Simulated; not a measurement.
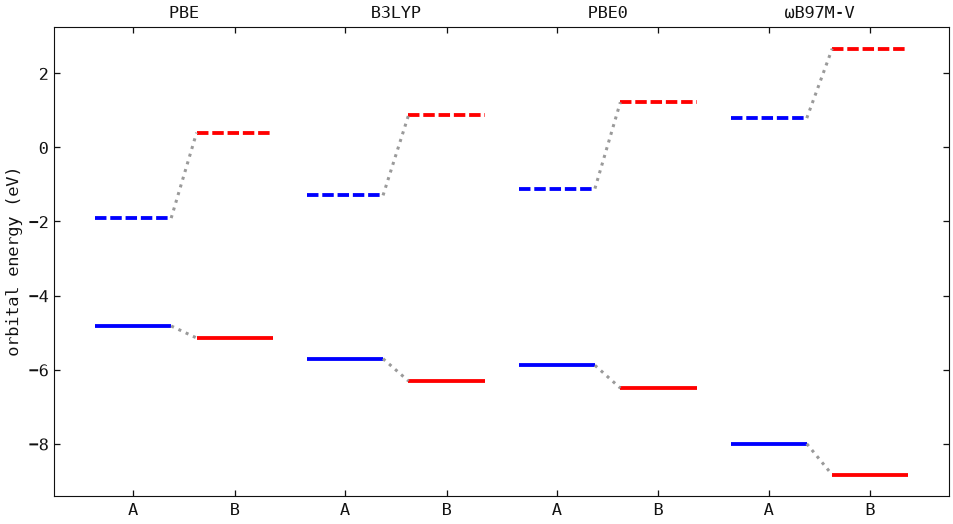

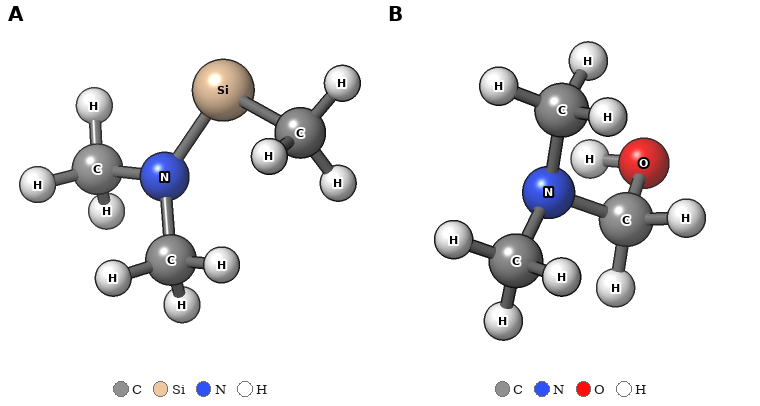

One change: A, C₃H₉NSi (SMILES C[Si]N(C)C), becomes B, C₃H₉NO (SMILES CN(C)CO). CH₃Si (bound through Si) on N is replaced by CH₃O (bound through C). HOMO (solid) and LUMO (dashed) computed in def2-TZVPP at PBE0-D4/def2-TZVP geometries, both minima by their frequencies, gas phase. Empty levels above zero depend strongly on the basis.

**What does the change do to HOMO and LUMO?**

PBE: the HOMO falls by 0.32 eV, the LUMO rises by 2.31 eV, and the separation goes from 2.91 to 5.54 eV. B3LYP: the HOMO falls by 0.60 eV, the LUMO rises by 2.16 eV, and the separation goes from 4.41 to 7.17 eV. PBE0: the HOMO falls by 0.62 eV, the LUMO rises by 2.33 eV, and the separation goes from 4.77 to 7.71 eV. ωB97M-V: the HOMO falls by 0.84 eV, the LUMO rises by 1.87 eV, and the separation goes from 8.79 to 11.50 eV.

**Do the functionals agree on the effect?**

They agree on the direction for both levels; the HOMO shift lies between −0.84 and −0.32 eV and the LUMO shift between 1.87 and 2.33 eV, while the separations themselves differ by up to 6.0 eV between functionals.

Known limits of this run: one conformer of each flexible molecule.
